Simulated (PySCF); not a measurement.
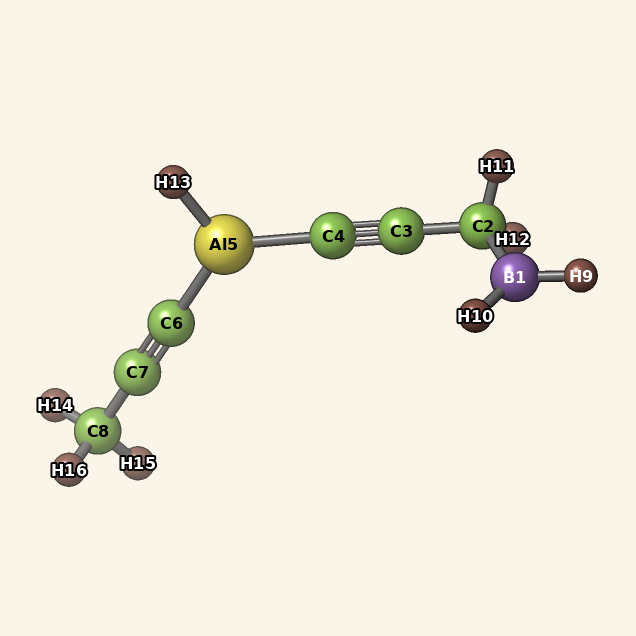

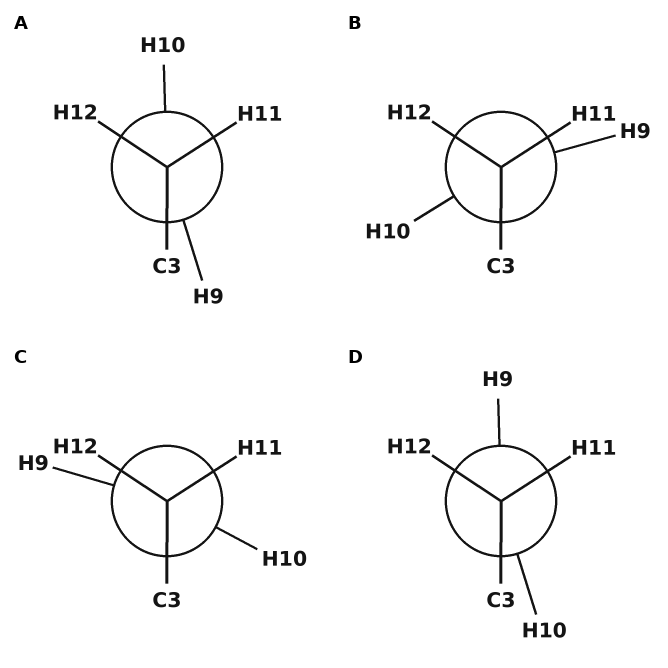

Atoms fade into the background with distance from the viewer. Bonds that would overlap in a projection are set slightly apart. The geometry was computed by an optimisation with GFN2-xTB. No frequency run is at hand to confirm it as a minimum.

Q: Which Newman projection shows the view along C2–B1, with C2 in front?

A: D. The torsion angle C3–C2–B1–H9 is 178°, antiperiplanar (anti).

Timing: the TDDFT PBE0/def2-SVPD run behind this (16 atoms in its input) took 86 s on one thread of Arm Neoverse N1, with a peak memory of 0.91 GiB. The host was shared, so the time is rough.
